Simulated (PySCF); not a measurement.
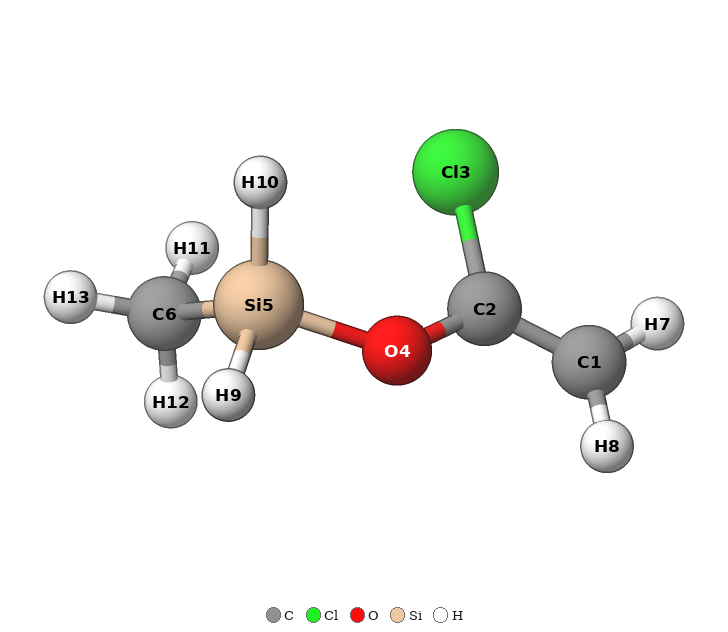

The geometry was computed by an optimisation with GFN2-xTB. No frequency run is at hand to confirm it as a minimum. Method: B3LYP/pcJ-1 indirect spin-spin coupling, non-relativistic, gas phase (PySCF 2.14.0). Isotopes: 13C, 1H, 17O, 29Si.

Give the spin–spin coupling constants of these pairs, with the number of bonds between them: O4/Si5, Si5/H10, Si5/H12, C1/Si5.

```tsv
pair	bonds apart	J (Hz)
O4, Si5	1	−25.8
Si5, H10	1	−237.3
Si5, H12	2	7.8
C1, Si5	3	−2.8
```

The geometry is semi-empirical. Around Si such bond lengths and angles can be off by a tenth of an ångström or more and by several degrees, and values that hang on the shape move with them.

Run time: the B3LYP/pcJ-1 indirect spin-spin coupling run behind this (13 atoms in its input) took 1.9 min of wall time on one thread of Intel Xeon at 2.5 GHz, with a peak memory of 0.94 GiB. The host was shared, so the time is rough.
